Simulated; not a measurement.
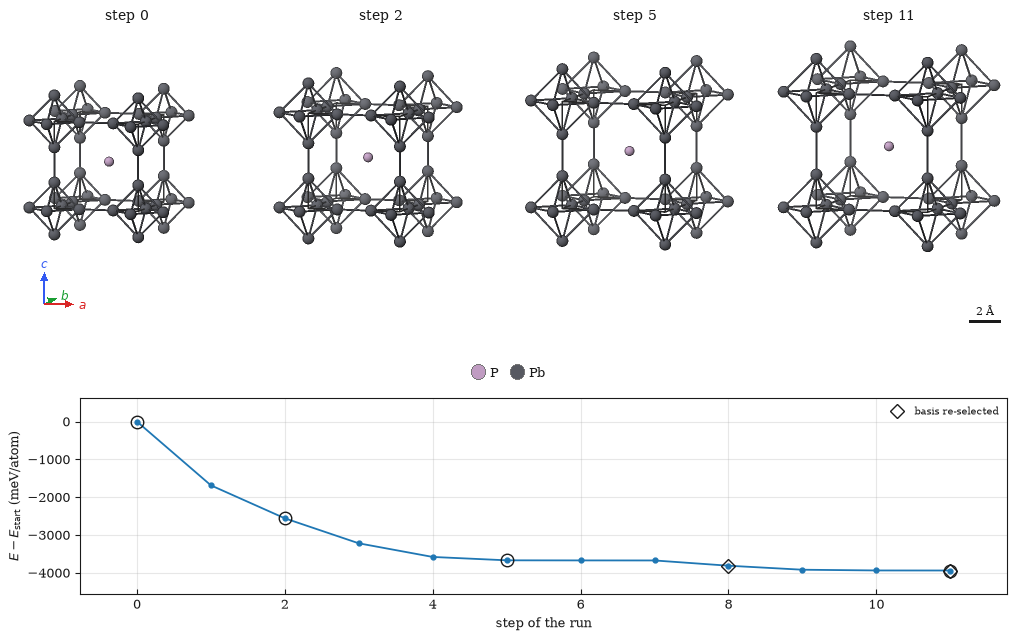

Frames of a relaxation of crystalline PPb$_{6}$ (a generated structure, set up in Pm-3m) (coarse preliminary run), marked on the history of the run. Style: ball-and-stick. Shown: the cell of the calculation, slightly off an axis.

These are results of DFT PBE, scalar-relativistic, plane waves, PAW, not measurements.

Input file:
```yaml
crystal:
  lattice:
    - [5.81873032, 0.0, 0.0]
    - [0.0, 5.81873032, 0.0]
    - [0.0, 0.0, 5.81873032]
  atoms:
    - { symbol: P, position: [0.5, 0.5, 0.5] }
    - { symbol: Pb, position: [0.0, 0.0, 0.29822999] }
    - { symbol: Pb, position: [0.0, 0.0, 0.70177001] }
    - { symbol: Pb, position: [0.29822999, 0.0, 0.0] }
    - { symbol: Pb, position: [0.70177001, 0.0, 0.0] }
    - { symbol: Pb, position: [0.0, 0.29822999, 0.0] }
    - { symbol: Pb, position: [0.0, 0.70177001, 0.0] }
basis:
  ecutwfc: 420
kpoints:
  mp_grid: { grid: [4, 4, 4] }
hamiltonian:
  xc: pbe
scf:
  occupations: { method: gaussian, width: 0.1 }
  lower_state_search: "off"
output:
  forces: true
  stress: true
  eigenvalues: true
relax:
  adjacent_minimum: "off"
  f_tol: 0.04
  max_steps: 70
  cell: { stress_tol: 0.4 }
```

Launched with:
```bash
dft run input.yaml --threads 1 --pin off --max-ram 2048MiB --backend cpu --events-out ev --progress --plain --runs-dir out
```

Q: What happens along the run?

A: The largest moves relative to the cell, 0.032 Å, are those of Pb2, Pb3, Pb4, Pb5, Pb6 and Pb7. Pb2 goes along −c. P stays in place. Cell: a = b = c 5.819 → 7.722 Å (+32.7 %). Volume +133.8 %. Some distances before and after: Pb2–Pb3 2.348 → 3.180 Å, Pb2–Pb4 2.454 → 3.212 Å. The space group stays Pm-3m (No. 221). Over 9 accepted moves (11 points after the start) the energy falls by 3938 meV per atom. Largest force component: 11 eV/Å at the start, 0.036 eV/Å at the end. The pressure goes from 76.63 to −0.26 GPa. The SCF was repeated twice at an unchanged geometry on a basis and grid sized afresh for the cell, which shifted the energy by 139 meV per atom at most. The run took 2.7 min on 1 thread of Arm Neoverse V1 (shared host), peak memory 0.65 GiB. From step 0 to 2: Pb atoms move most (0.11 Å), volume +30.2 %, energy −2558 meV per atom. From step 2 to 5: Pb atoms move most (0.08 Å), volume +41.7 %, energy −1110 meV per atom. From step 5 to 11: Pb atoms move most (0.08 Å), volume +26.7 %, energy −269 meV per atom.
